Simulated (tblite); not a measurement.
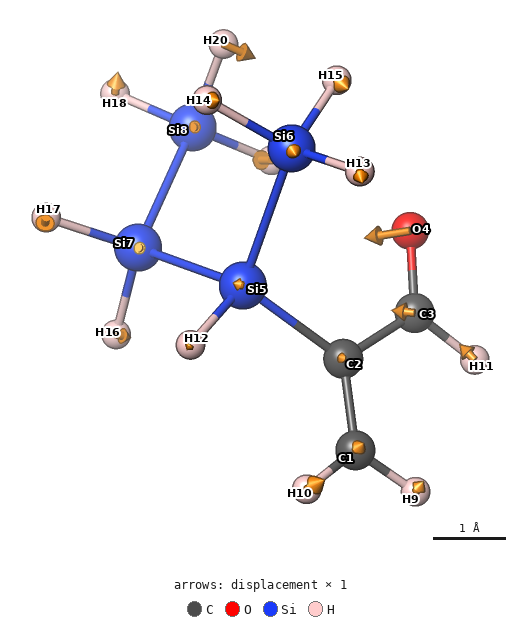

A relaxation of C$_{3}$H$_{12}$OSi$_{4}$. The starting structure is drawn; orange arrows show the displacements, at their true length. The two geometries are superimposed by the best rigid fit.

Style: ball-and-stick. Shown from a free direction.

Computed with tblite, GFN2-xTB geometry optimisation, gas phase. 

Describe the change and its energy.

The energy falls by 5.69 kcal/mol in 133 geometry steps. The O atom moves most after the best rigid fit: 0.72 Å. Largest moves by element: O 0.72 Å, H 0.55 Å, C 0.36 Å, Si 0.25 Å. Near-neighbour distances that change, for instance: C–Si 1.851 → 1.903 Å, Si–Si 2.293 → 2.334 Å, Si–Si 2.281 → 2.314 Å, H–Si 1.494 → 1.466 Å. Among the angles between lasting bonds that change: Si–Si–Si 109.1° → 118.1°, Si–Si–H 107.5° → 114.6°, C–Si–Si 113.0° → 106.2°. Among other motions, groups turn about Si–Si by about 25°. Cost: 11 s on 1 thread of Intel(R) Xeon(R) Processor @ 2.50GHz, with other jobs on the host.
